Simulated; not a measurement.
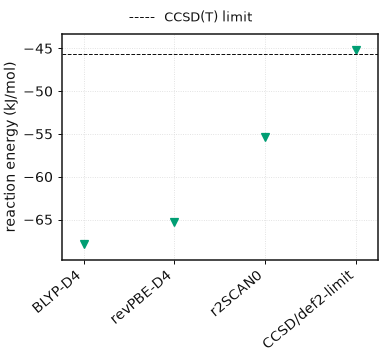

Electronic reaction energy of SiN₂H₆ (N[SiH2]N) + H ([H]) [doublet] → SiN₂H₅ (N[SiH]N) [doublet] + H₂ ([H][H]) (SMILES in brackets) at several levels (functionals in def2-TZVPP unless a basis is named), isolated molecules at PBE0-D4 triple-zeta geometries, minima by their frequencies, no zero-point or thermal terms. The line is frozen-core CCSD(T) at the basis limit (MP2 extrapolated from triple and quadruple zeta, plus CCSD(T) less MP2 in a smaller set). No dispersion term is added to r2SCAN0.

> What range do the values span, the line included?

From −67.9 kJ/mol (BLYP-D4) to −45.2 kJ/mol (CCSD/def2-limit).

> What do zero-point energy and temperature add?

Zero-point change 1.1 kJ/mol; at 298.15 K and 1 bar the CCSD(T) limit plus thermal terms gives an enthalpy of reaction of −42.3 and a free energy of −50.0 kJ/mol (harmonic PBE0-D4 modes, ideal gas).
